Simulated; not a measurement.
# CaMg2PN (built on the sites of a database entry of CaMg2N2): cost and accuracy of phonon frequencies, part 4 of 4

Wanted: the same phonon run on CaMg2PN (built on the sites of a database entry of CaMg2N2) at several levels of theory.

DFT PBEsol, scalar-relativistic, plane waves, PAW (the session's first sound run).

So far, highest optical mode at the zone centre (no LO-TO term) (cm⁻¹): step 5 (phonons at this level, cutoff 420 eV, task phonons by …, PBEsol, PAW) 420; step 7 (LDA, PAW, cell volume -3.6 %) 435; step 9 (PBE, PAW, cell volume +3.1 %) 413; step 11 (r2SCAN, PAW, cell volume +1.3 %, cutoff 500 eV) 438.

The structure was built from a prototype and need not be the compound's stable phase.

## (12) Relaxation at the next level, cutoff 500 eV, level r2SCAN+rVV10, PAW (continued)

Level of this step: DFT r2SCAN+rVV10, scalar-relativistic, plane waves, PAW.

Step by step:

| step | energy less that of the first step (eV) | largest force component (eV/Å) | pressure (GPa) | volume (Å³) |
| --- | --- | --- | --- | --- |
| 1 | 0.0000 | 0.1934 | 0.28 | 84.95 |
| 2 | 0.0010 | 0.1329 | -0.54 | 86.10 |
| 3 | -0.0030 | 0.0395 | 0.04 | 85.40 |
| 4 | -0.0031 | 0.0199 | -0.03 | 85.43 |
| 5 | -0.0032 | 0.0022 | -0.01 | 85.41 |
| 6 | -0.0032 | 0.0016 | 0.00 | 85.41 |
| 7 | -0.0032 | 0.0001 | 0.00 | 85.41 |
| 8* | -0.0033 | 0.0001 | 0.00 | 85.41 |

Relaxation steps marked * repeat the geometry before them on a plane-wave basis chosen anew for their cell, so energy and pressure can jump there. Relaxation step 2 was tried and not accepted.

The run keeps the 6 symmetry operations that it works with, so distortions that break them were not tested.

```csv
"conventional cell, symmetrised",before,after,change
a (Å),3.894,3.900,+0.1 %
b (Å),3.894,3.900,+0.1 %
c (Å),6.469,6.486,+0.3 %
volume (Å³/atom),16.99,17.08,+0.5 %
```

The atoms that moved most (Å, as changes of fractional coordinates times the final cell):

```csv
atom,dx,dy,dz,length
P4,0.000,0.000,-0.021,0.021
Mg2,0.000,0.000,0.011,0.011
N5,0.000,0.000,0.009,0.009
```

The relaxed structure:

```
Ca Mg P N
1.0
     3.89955    0.00000    0.00000
    -1.94977    3.37711    0.00000
     0.00000    0.00000    6.48552
Ca Mg P N
1 2 1 1
Cartesian
  0.0000 0.0000 3.3840
  0.0000 2.2514 5.4606
  1.9498 1.1257 0.6882
  0.0000 2.2514 1.6557
  1.9498 1.1257 5.0252
```

The volume is 17.08 Å³/atom, +0.5 % against the base level.

The cell grew by 0.5 % in volume. From the first step to the last the energy fell by 0.003 eV, across changes of basis, and the largest move was 0.021 Å (P4).

## (13) Phonons at this level, cutoff 500 eV, task phonons by finite displacements

Phonons at this level's own cell. They come from finite displacements.

File input.yaml:

```yaml
crystal:
  lattice:
    - [3.8995484911, 0.0, 0.0]
    - [-1.9497742455, 3.3771080566, 0.0]
    - [0.0, 0.0, 6.4855178517]
  atoms:
    - { symbol: Ca, position: [0.0, 0.0, 0.5217768008] }
    - { symbol: Mg, position: [0.3333333333, 0.6666666667, 0.8419657898] }
    - { symbol: Mg, position: [0.6666666667, 0.3333333333, 0.1061210117] }
    - { symbol: P, position: [0.3333333333, 0.6666666667, 0.2552986178] }
    - { symbol: "N", position: [0.6666666667, 0.3333333333, 0.7748377796] }
kpoints:
  mp_grid: { grid: [9, 9, 4] }
hamiltonian:
  xc: r2scan
  dispersion: rvv10
scf:
  occupations: { method: fixed }
output:
  eigenvalues: true
phonons:
  method: fd
  supercell: [1, 1, 1]
```

On the command line:

```
$ dft run input.yaml --threads 8 --pin off --max-ram 14336MiB --backend cpu --events-out ev --progress --plain --runs-dir out
```

Numbers of over 12 decimals in the logs are rounded to 6 here.

Log:

```text
[...]
Crystal: 5 atoms, lattice volume = 85.409 Å³
Basis set: ecut = 500 eV, 2153 PW (Γ), exchange–correlation on 256×256×432 points (512 copies of the dense FFT grid, shifted against one another)
Bands: 25, of which v1, the nominal top of the filled ones, is band 20 counted from 1 (19 counted from 0)
Symmetry: 6 space group operations
k-points: 43 of 324 (time reversal used)
[...]
largest difference from the sums on the solved wave vectors: F 4.14e-1 eV, S 6.73e-4 and C_V 2.58e-4 eV/K
  zero-point energy: 0.242281 eV/cell   skipped modes (ω ≤ 0): 3   left out of the sums: 6.17e-5 of the cell's modes: C_V's classical limit lies that fraction below 3 k_B per atom; for a crystal, a wire or a layer, F and S can be off by more, and a phonons.interpolated_qmesh denser along its periods is the remedy for the sampling
[key lines of the parts left out:]
SCF converged after 2 iterations
Free energy (F): -6820.637841 eV
Fermi energy:    7.261989 eV
```

It took 2.2 min on 8 threads of Arm Neoverse V2, shared host; peak memory 2.2 GiB.

The highest optical mode at the zone centre (no LO-TO term) is 439.4 cm⁻¹, +19.3 cm⁻¹ against the base run, at a volume +0.5 % from the base. Acoustic zeros apart, the lowest mode solved is real, 176 cm⁻¹.

## (14) The series together

Times are for 8 threads of Arm Neoverse V2, shared host. The runs compared:

| no. | level | highest optical mode at the zone centre (no LO-TO term) (cm⁻¹) | volume per atom (Å³) | lowest optical zone-centre mode (cm⁻¹) | time | memory (GiB) |
| --- | --- | --- | --- | --- | --- | --- |
| 1 | PBEsol, PAW | 420.1 | 16.99 | 169.3 | 53 s | 1.6 |
| 2 | LDA, PAW | 435.0 | 16.37 | 176.8 | 71 s | 2.4 |
| 3 | PBE, PAW | 413.0 | 17.52 | 159.9 | 54 s | 1.7 |
| 4 | r2SCAN, PAW | 438.1 | 17.22 | 171.3 | 3.4 min | 5.7 |
| 5 | r2SCAN+rVV10, PAW | 439.4 | 17.08 | 176.0 | 2.2 min | 2.2 |

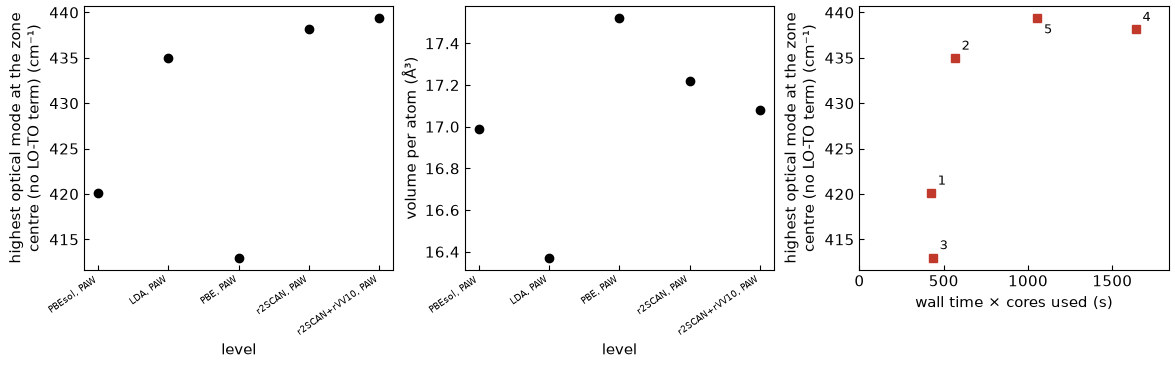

The series as plots; the last panel sets the first result against cost, with the runs numbered as in the table.

## (15) The ladder

All rungs together, with their cost.

Cost is the CPU time of the rung's last relaxation and its phonon run, which differ in method or in what they compute, so the costs are not like for like. Ladder, by row:

```csv
level,volume (Å³/atom),gap on mesh (eV),highest optical mode at Γ (cm⁻¹),"lowest solved mode, acoustic zeros apart (cm⁻¹)",highest frequency (cm⁻¹),zero-point energy (eV/cell),mean ε∞,core-minutes
"PBEsol, PAW",16.99,0.78,420.1,169.3,–,–,7.797,7
"LDA, PAW",16.37,0.88,435,176.8,–,–,7.734,10.1
"PBE, PAW",17.52,0.77,413,159.9,–,–,7.69,8
"r2SCAN, PAW",17.22,1.304,438.1,171.3,–,–,6.637,28.5
"r2SCAN+rVV10, PAW",17.08,1.29,439.4,176,–,–,–,20.3
```

## (16) Outcome

* highest optical mode at the zone centre (no LO-TO term), PBEsol, PAW: 420 cm⁻¹
* highest optical mode at the zone centre (no LO-TO term), LDA, PAW: 435 cm⁻¹
* highest optical mode at the zone centre (no LO-TO term), PBE, PAW: 413 cm⁻¹
* highest optical mode at the zone centre (no LO-TO term), r2SCAN, PAW: 438 cm⁻¹
* highest optical mode at the zone centre (no LO-TO term), r2SCAN+rVV10, PAW: 439 cm⁻¹

**Reading.** Across the rungs the highest optical mode at the zone centre (no LO-TO term) spans 413 cm⁻¹ (PBE, PAW) to 439 cm⁻¹ (r2SCAN+rVV10, PAW), a spread of 6.3 % of the base value, while the cell spans 16.37 (LDA, PAW) to 17.52 Å³/atom (PBE, PAW). The phonon runs cost from 6.4 min (PBEsol, PAW) to 26 min (r2SCAN, PAW) of CPU time. The rungs differ in method, mesh or in what they compute (field response, Raman tensors), so these times are not like for like. The lowest optical mode at Γ spans 160 cm⁻¹ (PBE, PAW) to 177 cm⁻¹ (LDA, PAW). With the field response the log warns that the k mesh is coarse for the force constants too, so the frequencies may not be converged. The starting cell was built on a prototype and not taken from a measurement, so the phase need not exist. These are harmonic frequencies at zero temperature: anharmonic shifts, linewidths and thermal expansion are left out.

[Logs are printed without paths, hosts, clocks, repeated set-up lines and the standing remarks that a program may print on its own settings, such as how far it seeks lower states.]

[Hosts, paths, dates, database ids (printed as entryN), source tags and the programs' standing remarks are cut or masked in the printed files.]
